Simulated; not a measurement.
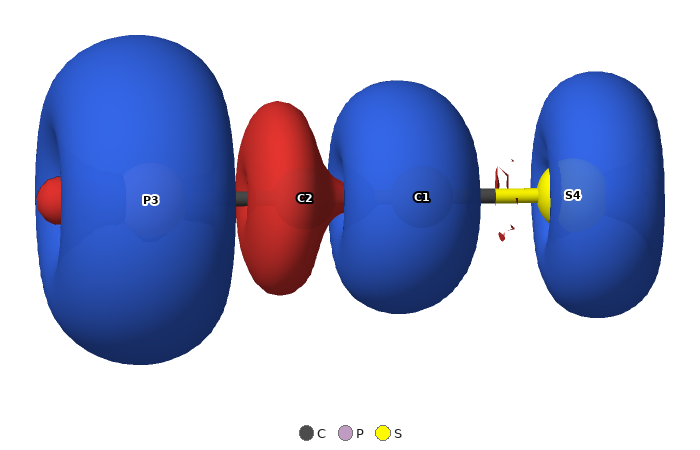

C₂PS (SMILES [P-]=C=C=S) (charge −1, triplet). Isosurfaces of the spin density at +0.02 (blue) and −0.02 e/Å³ (red), seen from one side.

Geometry: B3LYP-D3(BJ)/def2-SVPD.

The calculation used isolated molecule in a Gaussian basis; Kohn-Sham density functional theory, functional PBE0.

Question: Which atoms carry the spin?

Answer: The unpaired spin (2 electrons) lies mostly on P3 (about 1.2), C1 (about 0.4) and S4 (about 0.4), in electrons by Hirshfeld's partition.

Run time: the run behind this (4 atoms in its input) took 16 s on one thread of AMD EPYC (Zen 3). The host was shared, so the time is rough. The program was a development build.
